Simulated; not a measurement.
# Molecular dynamics, with input and output: C2H5FO2Si (part 1 of 2)

- system: C2H5FO2Si
- method: RKS PBE-D4/STO-3G

It belongs to a series of runs on one base structure; here: dynamics from the start.

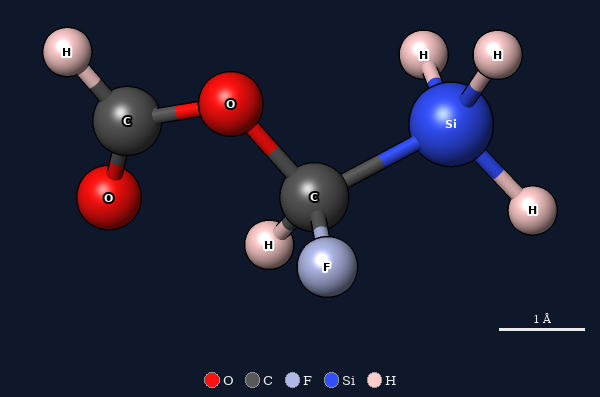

Figure 1. The input geometry (ball-and-stick view, seen at a tilt). Bond lengths as drawn: C–F 1.40 Å, C–H 1.13 to 1.14 Å, C–O 1.26 to 1.53 Å, C–Si 1.93 Å and H–Si 1.45 to 1.46 Å.

Input file:
```yaml
crystal:
  periodic: [false, false, false]
  atoms:
    - { symbol: O, position_ang: [-0.042347, -1.74757, -1.838249] }
    - { symbol: C, position_ang: [1.004674, -1.134581, -1.494399] }
    - { symbol: O, position_ang: [1.056915, 0.038025, -0.668385] }
    - { symbol: C, position_ang: [-0.370475, 0.466408, -0.319504] }
    - { symbol: F, position_ang: [-0.622611, 1.666836, -1.000815] }
    - { symbol: Si, position_ang: [-0.479991, 0.590094, 1.604012] }
    - { symbol: H, position_ang: [2.071507, -1.402402, -1.74985] }
    - { symbol: H, position_ang: [-1.013862, -0.369826, -0.745961] }
    - { symbol: H, position_ang: [-1.829784, 0.986006, 1.97676] }
    - { symbol: H, position_ang: [0.474369, 1.570717, 2.096331] }
    - { symbol: H, position_ang: [-0.182897, -0.720609, 2.16066] }
basis:
  gaussian: { orbitals: STO-3G }
hamiltonian:
  xc: pbe
  dispersion: d4
md:
  timestep: 0.5
  n_steps: 100
  ensemble: nve_milne
  temperature: 500.0
  initial_velocities: maxwell_boltzmann
  seed: 373116
scf:
  lower_state_search: "off"
```

Launch command:
```bash
dft run input.yaml --threads 1 --pin off --max-ram 2048MiB --backend cpu --events-out ev --progress --plain --runs-dir out
```

The program's output:
```
Engine: dft, aarch64-unknown-linux-gnu
Functional definition: PBE
  parameter kappa = 0.804
  parameter beta = 0.06672455060314922
  exchange = pbe_x(kappa = kappa, mu = beta*pi^2/3)
  correlation = pbe_c(beta = beta)
these checks for a lower state are left out or cut short: stability, starts, cluster_reference, orbital_swaps, neighbouring_geometries, increment
574 factors; integrals over basis functions are off by at most 9.4e-6 eV
mean field evaluation 1: about -16613.6791 eV, gradient 3.2e1 eV
mean field evaluation 2: about -16590.9786 eV, gradient 1.0e2 eV
mean field evaluation 4: about -16616.5494 eV, gradient 7.8e0 eV
mean field evaluation 8: about -16616.6011 eV, gradient 2.7e-1 eV
mean field evaluation 16: about -16616.6014 eV, gradient 5.3e-6 eV
mean field -16616.60141688 eV, -610.6488389332 hartree, gradient 7.9e-6 eV, S^2 0.000000; 0 other end points of the search recorded, 0 dependent functions left out
the calculation of the forces begins
reference -16616.60143734 eV, -610.6488396852 hartree; 28, 28 occupied and 11, 11 virtual orbitals, 574 factors
md step     0: t =     0.00 fs  T =   500.0 K  F+E_penalty+E_count = -16616.81805774 eV  E_kin = 0.581670 eV  conserved = -16616.23638774 eV  (15 SCF iters)
these checks for a lower state are left out or cut short: stability, starts, cluster_reference, orbital_swaps, neighbouring_geometries, increment
574 factors; integrals over basis functions are off by at most 9.9e-6 eV
mean field -16616.58582113 eV, -610.6482658001 hartree, gradient 3.7e-6 eV, S^2 0.000000; 0 other end points of the search recorded, 0 dependent functions left out
the calculation of the forces begins
reference -16616.58584155 eV, -610.6482665507 hartree; 28, 28 occupied and 11, 11 virtual orbitals, 574 factors
md step     1: t =     0.50 fs  T =   487.1 K  F+E_penalty+E_count = -16616.80274028 eV  E_kin = 0.566657 eV  conserved = -16616.23608310 eV  (23 SCF iters, 3 dispersion substeps)
[... from here on the SCF iterations and repeated set-up lines of each step are left out, up to the last step ...]
md step     2: t =     1.00 fs  T =   452.0 K  F+E_penalty+E_count = -16616.76218607 eV  E_kin = 0.525781 eV  conserved = -16616.23640555 eV  (23 SCF iters, 3 dispersion substeps)
md step     3: t =     1.50 fs  T =   403.0 K  F+E_penalty+E_count = -16616.70530298 eV  E_kin = 0.468845 eV  conserved = -16616.23645843 eV  (23 SCF iters, 3 dispersion substeps)
md step     4: t =     2.00 fs  T =   349.3 K  F+E_penalty+E_count = -16616.64279378 eV  E_kin = 0.406377 eV  conserved = -16616.23641657 eV  (23 SCF iters, 3 dispersion substeps)
md step     5: t =     2.50 fs  T =   299.4 K  F+E_penalty+E_count = -16616.58473463 eV  E_kin = 0.348322 eV  conserved = -16616.23641269 eV  (23 SCF iters, 3 dispersion substeps)
md step     6: t =     3.00 fs  T =   259.9 K  F+E_penalty+E_count = -16616.53878657 eV  E_kin = 0.302346 eV  conserved = -16616.23644062 eV  (23 SCF iters, 3 dispersion substeps)
md step     7: t =     3.50 fs  T =   234.4 K  F+E_penalty+E_count = -16616.50906159 eV  E_kin = 0.272632 eV  conserved = -16616.23642930 eV  (23 SCF iters, 3 dispersion substeps)
md step     8: t =     4.00 fs  T =   222.9 K  F+E_penalty+E_count = -16616.49575027 eV  E_kin = 0.259322 eV  conserved = -16616.23642868 eV  (23 SCF iters, 3 dispersion substeps)
md step     9: t =     4.50 fs  T =   222.5 K  F+E_penalty+E_count = -16616.49521582 eV  E_kin = 0.258802 eV  conserved = -16616.23641339 eV  (23 SCF iters, 3 dispersion substeps)
md step    10: t =     5.00 fs  T =   227.1 K  F+E_penalty+E_count = -16616.50068937 eV  E_kin = 0.264252 eV  conserved = -16616.23643725 eV  (23 SCF iters, 3 dispersion substeps)
md step    11: t =     5.50 fs  T =   229.8 K  F+E_penalty+E_count = -16616.50377189 eV  E_kin = 0.267332 eV  conserved = -16616.23643944 eV  (23 SCF iters, 3 dispersion substeps)
md step    12: t =     6.00 fs  T =   223.7 K  F+E_penalty+E_count = -16616.49659839 eV  E_kin = 0.260200 eV  conserved = -16616.23639846 eV  (23 SCF iters, 3 dispersion substeps)
md step    13: t =     6.50 fs  T =   204.8 K  F+E_penalty+E_count = -16616.47466631 eV  E_kin = 0.238218 eV  conserved = -16616.23644814 eV  (23 SCF iters, 3 dispersion substeps)
md step    14: t =     7.00 fs  T =   174.6 K  F+E_penalty+E_count = -16616.43961529 eV  E_kin = 0.203155 eV  conserved = -16616.23646003 eV  (23 SCF iters, 3 dispersion substeps)
md step    15: t =     7.50 fs  T =   141.0 K  F+E_penalty+E_count = -16616.40040795 eV  E_kin = 0.163977 eV  conserved = -16616.23643132 eV  (23 SCF iters, 3 dispersion substeps)
md step    16: t =     8.00 fs  T =   115.9 K  F+E_penalty+E_count = -16616.37134553 eV  E_kin = 0.134866 eV  conserved = -16616.23647928 eV  (23 SCF iters, 3 dispersion substeps)
md step    17: t =     8.50 fs  T =   111.6 K  F+E_penalty+E_count = -16616.36633447 eV  E_kin = 0.129846 eV  conserved = -16616.23648857 eV  (14 SCF iters, 3 dispersion substeps)
md step    18: t =     9.00 fs  T =   133.6 K  F+E_penalty+E_count = -16616.39187781 eV  E_kin = 0.155401 eV  conserved = -16616.23647637 eV  (15 SCF iters, 3 dispersion substeps)
md step    19: t =     9.50 fs  T =   177.6 K  F+E_penalty+E_count = -16616.44310758 eV  E_kin = 0.206642 eV  conserved = -16616.23646550 eV  (23 SCF iters, 3 dispersion substeps)
md step    20: t =    10.00 fs  T =   231.4 K  F+E_penalty+E_count = -16616.50563539 eV  E_kin = 0.269184 eV  conserved = -16616.23645179 eV  (23 SCF iters, 3 dispersion substeps)
md step    21: t =    10.50 fs  T =   280.0 K  F+E_penalty+E_count = -16616.56216916 eV  E_kin = 0.325715 eV  conserved = -16616.23645368 eV  (23 SCF iters, 3 dispersion substeps)
md step    22: t =    11.00 fs  T =   312.0 K  F+E_penalty+E_count = -16616.59941540 eV  E_kin = 0.363004 eV  conserved = -16616.23641160 eV  (23 SCF iters, 3 dispersion substeps)
md step    23: t =    11.50 fs  T =   322.6 K  F+E_penalty+E_count = -16616.61174774 eV  E_kin = 0.375334 eV  conserved = -16616.23641406 eV  (23 SCF iters, 3 dispersion substeps)
md step    24: t =    12.00 fs  T =   313.5 K  F+E_penalty+E_count = -16616.60114264 eV  E_kin = 0.364700 eV  conserved = -16616.23644216 eV  (23 SCF iters, 3 dispersion substeps)
md step    25: t =    12.50 fs  T =   290.8 K  F+E_penalty+E_count = -16616.57473070 eV  E_kin = 0.338314 eV  conserved = -16616.23641633 eV  (23 SCF iters, 3 dispersion substeps)
md step    26: t =    13.00 fs  T =   262.6 K  F+E_penalty+E_count = -16616.54185920 eV  E_kin = 0.305435 eV  conserved = -16616.23642385 eV  (23 SCF iters, 3 dispersion substeps)
md step    27: t =    13.50 fs  T =   236.5 K  F+E_penalty+E_count = -16616.51162237 eV  E_kin = 0.275188 eV  conserved = -16616.23643447 eV  (23 SCF iters, 3 dispersion substeps)
md step    28: t =    14.00 fs  T =   219.0 K  F+E_penalty+E_count = -16616.49114967 eV  E_kin = 0.254716 eV  conserved = -16616.23643356 eV  (23 SCF iters, 3 dispersion substeps)
md step    29: t =    14.50 fs  T =   213.3 K  F+E_penalty+E_count = -16616.48463207 eV  E_kin = 0.248199 eV  conserved = -16616.23643356 eV  (23 SCF iters, 3 dispersion substeps)
md step    30: t =    15.00 fs  T =   220.3 K  F+E_penalty+E_count = -16616.49269081 eV  E_kin = 0.256276 eV  conserved = -16616.23641493 eV  (23 SCF iters, 3 dispersion substeps)
md step    31: t =    15.50 fs  T =   237.0 K  F+E_penalty+E_count = -16616.51214996 eV  E_kin = 0.275701 eV  conserved = -16616.23644871 eV  (23 SCF iters, 3 dispersion substeps)
md step    32: t =    16.00 fs  T =   257.8 K  F+E_penalty+E_count = -16616.53640769 eV  E_kin = 0.299967 eV  conserved = -16616.23644064 eV  (23 SCF iters, 3 dispersion substeps)
md step    33: t =    16.50 fs  T =   275.2 K  F+E_penalty+E_count = -16616.55649844 eV  E_kin = 0.320100 eV  conserved = -16616.23639888 eV  (23 SCF iters, 3 dispersion substeps)
md step    34: t =    17.00 fs  T =   280.9 K  F+E_penalty+E_count = -16616.56328937 eV  E_kin = 0.326832 eV  conserved = -16616.23645780 eV  (23 SCF iters, 3 dispersion substeps)
md step    35: t =    17.50 fs  T =   270.1 K  F+E_penalty+E_count = -16616.55072454 eV  E_kin = 0.314274 eV  conserved = -16616.23645064 eV  (23 SCF iters, 3 dispersion substeps)
md step    36: t =    18.00 fs  T =   243.1 K  F+E_penalty+E_count = -16616.51926968 eV  E_kin = 0.282851 eV  conserved = -16616.23641884 eV  (23 SCF iters, 3 dispersion substeps)
md step    37: t =    18.50 fs  T =   207.5 K  F+E_penalty+E_count = -16616.47789341 eV  E_kin = 0.241409 eV  conserved = -16616.23648445 eV  (23 SCF iters, 3 dispersion substeps)
md step    38: t =    19.00 fs  T =   176.9 K  F+E_penalty+E_count = -16616.44226912 eV  E_kin = 0.205777 eV  conserved = -16616.23649209 eV  (23 SCF iters, 3 dispersion substeps)
md step    39: t =    19.50 fs  T =   165.1 K  F+E_penalty+E_count = -16616.42858410 eV  E_kin = 0.192099 eV  conserved = -16616.23648509 eV  (23 SCF iters, 3 dispersion substeps)
md step    40: t =    20.00 fs  T =   179.6 K  F+E_penalty+E_count = -16616.44541976 eV  E_kin = 0.208928 eV  conserved = -16616.23649140 eV  (23 SCF iters, 3 dispersion substeps)
md step    41: t =    20.50 fs  T =   216.8 K  F+E_penalty+E_count = -16616.48870609 eV  E_kin = 0.252221 eV  conserved = -16616.23648517 eV  (23 SCF iters, 3 dispersion substeps)
md step    42: t =    21.00 fs  T =   264.1 K  F+E_penalty+E_count = -16616.54375505 eV  E_kin = 0.307273 eV  conserved = -16616.23648203 eV  (23 SCF iters, 3 dispersion substeps)
md step    43: t =    21.50 fs  T =   306.3 K  F+E_penalty+E_count = -16616.59275801 eV  E_kin = 0.356340 eV  conserved = -16616.23641829 eV  (23 SCF iters, 3 dispersion substeps)
md step    44: t =    22.00 fs  T =   331.9 K  F+E_penalty+E_count = -16616.62256672 eV  E_kin = 0.386145 eV  conserved = -16616.23642155 eV  (23 SCF iters, 3 dispersion substeps)
md step    45: t =    22.50 fs  T =   337.2 K  F+E_penalty+E_count = -16616.62867784 eV  E_kin = 0.392223 eV  conserved = -16616.23645477 eV  (23 SCF iters, 3 dispersion substeps)
md step    46: t =    23.00 fs  T =   325.1 K  F+E_penalty+E_count = -16616.61460730 eV  E_kin = 0.378209 eV  conserved = -16616.23639853 eV  (23 SCF iters, 3 dispersion substeps)
md step    47: t =    23.50 fs  T =   302.8 K  F+E_penalty+E_count = -16616.58870839 eV  E_kin = 0.352289 eV  conserved = -16616.23641945 eV  (23 SCF iters, 3 dispersion substeps)
md step    48: t =    24.00 fs  T =   278.7 K  F+E_penalty+E_count = -16616.56064751 eV  E_kin = 0.324190 eV  conserved = -16616.23645742 eV  (23 SCF iters, 3 dispersion substeps)
md step    49: t =    24.50 fs  T =   259.9 K  F+E_penalty+E_count = -16616.53873353 eV  E_kin = 0.302318 eV  conserved = -16616.23641529 eV  (23 SCF iters, 3 dispersion substeps)
md step    50: t =    25.00 fs  T =   251.0 K  F+E_penalty+E_count = -16616.52843437 eV  E_kin = 0.292013 eV  conserved = -16616.23642144 eV  (23 SCF iters, 3 dispersion substeps)
md step    51: t =    25.50 fs  T =   253.8 K  F+E_penalty+E_count = -16616.53169086 eV  E_kin = 0.295249 eV  conserved = -16616.23644192 eV  (23 SCF iters, 3 dispersion substeps)
md step    52: t =    26.00 fs  T =   266.8 K  F+E_penalty+E_count = -16616.54682156 eV  E_kin = 0.310389 eV  conserved = -16616.23643243 eV  (23 SCF iters, 3 dispersion substeps)
md step    53: t =    26.50 fs  T =   285.8 K  F+E_penalty+E_count = -16616.56888160 eV  E_kin = 0.332459 eV  conserved = -16616.23642268 eV  (23 SCF iters, 3 dispersion substeps)
md step    54: t =    27.00 fs  T =   304.2 K  F+E_penalty+E_count = -16616.59033016 eV  E_kin = 0.353906 eV  conserved = -16616.23642438 eV  (23 SCF iters, 3 dispersion substeps)
md step    55: t =    27.50 fs  T =   314.5 K  F+E_penalty+E_count = -16616.60236791 eV  E_kin = 0.365919 eV  conserved = -16616.23644882 eV  (23 SCF iters, 3 dispersion substeps)
md step    56: t =    28.00 fs  T =   310.1 K  F+E_penalty+E_count = -16616.59713347 eV  E_kin = 0.360704 eV  conserved = -16616.23642977 eV  (23 SCF iters, 3 dispersion substeps)
md step    57: t =    28.50 fs  T =   287.2 K  F+E_penalty+E_count = -16616.57055772 eV  E_kin = 0.334133 eV  conserved = -16616.23642485 eV  (23 SCF iters, 3 dispersion substeps)
md step    58: t =    29.00 fs  T =   248.2 K  F+E_penalty+E_count = -16616.52524688 eV  E_kin = 0.288775 eV  conserved = -16616.23647178 eV  (23 SCF iters, 3 dispersion substeps)
md step    59: t =    29.50 fs  T =   202.2 K  F+E_penalty+E_count = -16616.47166316 eV  E_kin = 0.235196 eV  conserved = -16616.23646683 eV  (23 SCF iters, 3 dispersion substeps)
md step    60: t =    30.00 fs  T =   162.8 K  F+E_penalty+E_count = -16616.42580768 eV  E_kin = 0.189335 eV  conserved = -16616.23647305 eV  (23 SCF iters, 3 dispersion substeps)
md step    61: t =    30.50 fs  T =   143.2 K  F+E_penalty+E_count = -16616.40303776 eV  E_kin = 0.166542 eV  conserved = -16616.23649528 eV  (23 SCF iters, 3 dispersion substeps)
md step    62: t =    31.00 fs  T =   149.6 K  F+E_penalty+E_count = -16616.41057743 eV  E_kin = 0.174084 eV  conserved = -16616.23649309 eV  (23 SCF iters, 3 dispersion substeps)
md step    63: t =    31.50 fs  T =   178.0 K  F+E_penalty+E_count = -16616.44361716 eV  E_kin = 0.207132 eV  conserved = -16616.23648471 eV  (23 SCF iters, 3 dispersion substeps)
md step    64: t =    32.00 fs  T =   216.1 K  F+E_penalty+E_count = -16616.48779215 eV  E_kin = 0.251352 eV  conserved = -16616.23644047 eV  (23 SCF iters, 3 dispersion substeps)
md step    65: t =    32.50 fs  T =   249.3 K  F+E_penalty+E_count = -16616.52641230 eV  E_kin = 0.289971 eV  conserved = -16616.23644111 eV  (23 SCF iters, 3 dispersion substeps)
md step    66: t =    33.00 fs  T =   267.6 K  F+E_penalty+E_count = -16616.54771955 eV  E_kin = 0.311281 eV  conserved = -16616.23643878 eV  (23 SCF iters, 3 dispersion substeps)
md step    67: t =    33.50 fs  T =   268.1 K  F+E_penalty+E_count = -16616.54825903 eV  E_kin = 0.311862 eV  conserved = -16616.23639712 eV  (23 SCF iters, 3 dispersion substeps)
md step    68: t =    34.00 fs  T =   254.2 K  F+E_penalty+E_count = -16616.53210517 eV  E_kin = 0.295678 eV  conserved = -16616.23642695 eV  (23 SCF iters, 3 dispersion substeps)
md step    69: t =    34.50 fs  T =   233.2 K  F+E_penalty+E_count = -16616.50775071 eV  E_kin = 0.271314 eV  conserved = -16616.23643681 eV  (23 SCF iters, 3 dispersion substeps)
md step    70: t =    35.00 fs  T =   213.4 K  F+E_penalty+E_count = -16616.48468216 eV  E_kin = 0.248267 eV  conserved = -16616.23641533 eV  (23 SCF iters, 3 dispersion substeps)
md step    71: t =    35.50 fs  T =   201.5 K  F+E_penalty+E_count = -16616.47082233 eV  E_kin = 0.234391 eV  conserved = -16616.23643119 eV  (23 SCF iters, 3 dispersion substeps)
md step    72: t =    36.00 fs  T =   201.6 K  F+E_penalty+E_count = -16616.47094344 eV  E_kin = 0.234516 eV  conserved = -16616.23642763 eV  (23 SCF iters, 3 dispersion substeps)
md step    73: t =    36.50 fs  T =   214.5 K  F+E_penalty+E_count = -16616.48600349 eV  E_kin = 0.249569 eV  conserved = -16616.23643403 eV  (23 SCF iters, 3 dispersion substeps)
md step    74: t =    37.00 fs  T =   237.9 K  F+E_penalty+E_count = -16616.51316731 eV  E_kin = 0.276740 eV  conserved = -16616.23642713 eV  (23 SCF iters, 3 dispersion substeps)
md step    75: t =    37.50 fs  T =   266.3 K  F+E_penalty+E_count = -16616.54624005 eV  E_kin = 0.309827 eV  conserved = -16616.23641303 eV  (23 SCF iters, 3 dispersion substeps)
md step    76: t =    38.00 fs  T =   292.5 K  F+E_penalty+E_count = -16616.57670362 eV  E_kin = 0.340254 eV  conserved = -16616.23644913 eV  (23 SCF iters, 3 dispersion substeps)
md step    77: t =    38.50 fs  T =   308.5 K  F+E_penalty+E_count = -16616.59537229 eV  E_kin = 0.358948 eV  conserved = -16616.23642410 eV  (23 SCF iters, 3 dispersion substeps)
md step    78: t =    39.00 fs  T =   307.9 K  F+E_penalty+E_count = -16616.59460685 eV  E_kin = 0.358200 eV  conserved = -16616.23640714 eV  (23 SCF iters, 3 dispersion substeps)
md step    79: t =    39.50 fs  T =   287.5 K  F+E_penalty+E_count = -16616.57096166 eV  E_kin = 0.334500 eV  conserved = -16616.23646183 eV  (23 SCF iters, 3 dispersion substeps)
md step    80: t =    40.00 fs  T =   250.1 K  F+E_penalty+E_count = -16616.52738545 eV  E_kin = 0.290943 eV  conserved = -16616.23644210 eV  (23 SCF iters, 3 dispersion substeps)
md step    81: t =    40.50 fs  T =   204.0 K  F+E_penalty+E_count = -16616.47380797 eV  E_kin = 0.237370 eV  conserved = -16616.23643804 eV  (23 SCF iters, 3 dispersion substeps)
md step    82: t =    41.00 fs  T =   162.0 K  F+E_penalty+E_count = -16616.42495350 eV  E_kin = 0.188469 eV  conserved = -16616.23648408 eV  (22 SCF iters, 3 dispersion substeps)
md step    83: t =    41.50 fs  T =   136.5 K  F+E_penalty+E_count = -16616.39526022 eV  E_kin = 0.158778 eV  conserved = -16616.23648235 eV  (23 SCF iters, 3 dispersion substeps)
md step    84: t =    42.00 fs  T =   134.5 K  F+E_penalty+E_count = -16616.39292745 eV  E_kin = 0.156455 eV  conserved = -16616.23647283 eV  (23 SCF iters, 3 dispersion substeps)
md step    85: t =    42.50 fs  T =   154.5 K  F+E_penalty+E_count = -16616.41617310 eV  E_kin = 0.179709 eV  conserved = -16616.23646361 eV  (23 SCF iters, 3 dispersion substeps)
md step    86: t =    43.00 fs  T =   187.2 K  F+E_penalty+E_count = -16616.45425004 eV  E_kin = 0.217785 eV  conserved = -16616.23646462 eV  (23 SCF iters, 3 dispersion substeps)
md step    87: t =    43.50 fs  T =   220.4 K  F+E_penalty+E_count = -16616.49283488 eV  E_kin = 0.256391 eV  conserved = -16616.23644348 eV  (23 SCF iters, 3 dispersion substeps)
md step    88: t =    44.00 fs  T =   244.0 K  F+E_penalty+E_count = -16616.52030373 eV  E_kin = 0.283897 eV  conserved = -16616.23640685 eV  (23 SCF iters, 3 dispersion substeps)
md step    89: t =    44.50 fs  T =   253.7 K  F+E_penalty+E_count = -16616.53161429 eV  E_kin = 0.295185 eV  conserved = -16616.23642886 eV  (23 SCF iters, 3 dispersion substeps)
md step    90: t =    45.00 fs  T =   251.2 K  F+E_penalty+E_count = -16616.52863865 eV  E_kin = 0.292208 eV  conserved = -16616.23643053 eV  (23 SCF iters, 3 dispersion substeps)
md step    91: t =    45.50 fs  T =   242.0 K  F+E_penalty+E_count = -16616.51796272 eV  E_kin = 0.281554 eV  conserved = -16616.23640875 eV  (23 SCF iters, 3 dispersion substeps)
md step    92: t =    46.00 fs  T =   233.4 K  F+E_penalty+E_count = -16616.50790099 eV  E_kin = 0.271473 eV  conserved = -16616.23642846 eV  (23 SCF iters, 3 dispersion substeps)
md step    93: t =    46.50 fs  T =   231.6 K  F+E_penalty+E_count = -16616.50587810 eV  E_kin = 0.269442 eV  conserved = -16616.23643658 eV  (23 SCF iters, 3 dispersion substeps)
md step    94: t =    47.00 fs  T =   240.9 K  F+E_penalty+E_count = -16616.51671278 eV  E_kin = 0.280288 eV  conserved = -16616.23642454 eV  (23 SCF iters, 3 dispersion substeps)
md step    95: t =    47.50 fs  T =   262.5 K  F+E_penalty+E_count = -16616.54174314 eV  E_kin = 0.305322 eV  conserved = -16616.23642152 eV  (23 SCF iters, 3 dispersion substeps)
md step    96: t =    48.00 fs  T =   294.1 K  F+E_penalty+E_count = -16616.57860186 eV  E_kin = 0.342168 eV  conserved = -16616.23643349 eV  (23 SCF iters, 3 dispersion substeps)
md step    97: t =    48.50 fs  T =   331.1 K  F+E_penalty+E_count = -16616.62165325 eV  E_kin = 0.385219 eV  conserved = -16616.23643394 eV  (23 SCF iters, 3 dispersion substeps)
md step    98: t =    49.00 fs  T =   366.7 K  F+E_penalty+E_count = -16616.66296569 eV  E_kin = 0.426552 eV  conserved = -16616.23641327 eV  (23 SCF iters, 3 dispersion substeps)
md step    99: t =    49.50 fs  T =   393.2 K  F+E_penalty+E_count = -16616.69382376 eV  E_kin = 0.457393 eV  conserved = -16616.23643032 eV  (23 SCF iters, 3 dispersion substeps)
these checks for a lower state are left out or cut short: stability, starts, cluster_reference, orbital_swaps, neighbouring_geometries, increment
574 factors; integrals over basis functions are off by at most 2.0e-5 eV
mean field -16616.48822273 eV, -610.6446791250 hartree, gradient 3.8e-6 eV, S^2 0.000000; 0 other end points of the search recorded, 0 dependent functions left out
the calculation of the forces begins
reference -16616.48824310 eV, -610.6446798735 hartree; 28, 28 occupied and 11, 11 virtual orbitals, 574 factors
md step   100: t =    50.00 fs  T =   404.3 K  F+E_penalty+E_count = -16616.70673612 eV  E_kin = 0.470300 eV  conserved = -16616.23643653 eV  (23 SCF iters, 3 dispersion substeps)
```

Timing: a run of the PBE-D4/STO-3G dynamics calculation behind this (11 atoms in its input) took 5.4 min on one thread of Intel Xeon Platinum 8175M (Skylake/Cascade Lake), with a peak memory of 0.11 GiB. The host was shared, so the time is rough. The program was a development build.
